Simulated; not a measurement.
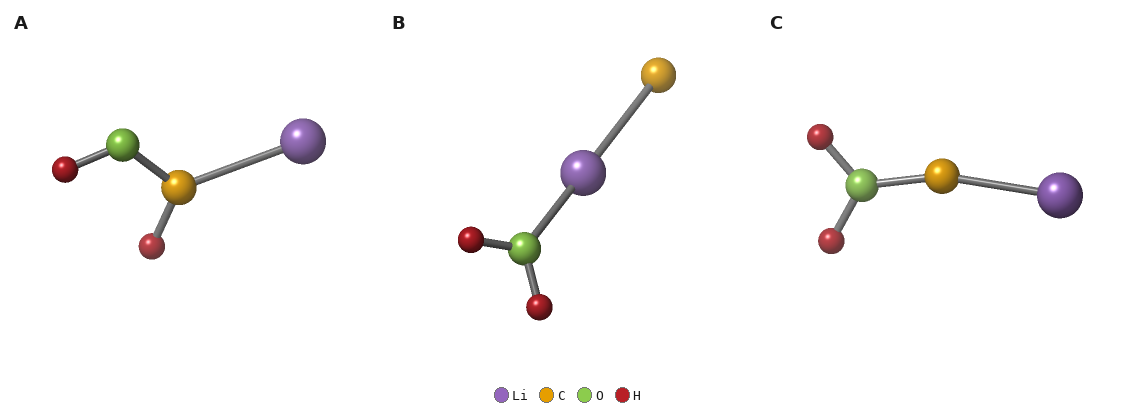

3 stationary structures of one formula. State: charge +1, singlet. Geometries: PBE-D4/def2-SVP. Electronic energies: PBE-D4/def2-SVP, without zero-point energy. No frequency run is at hand to confirm each as a minimum.

Which is lowest in energy, and by how much?

Answer. A is lowest (Cs); C lies 394.8 kJ/mol above it, B lies 554.5 kJ/mol above it.

Cost: 3 timed runs behind this (inputs of 5 atoms) took 5.5 to 12 s of wall time each, on 2 threads of Arm Neoverse V2. The hosts were shared with other jobs. The program was a development build.
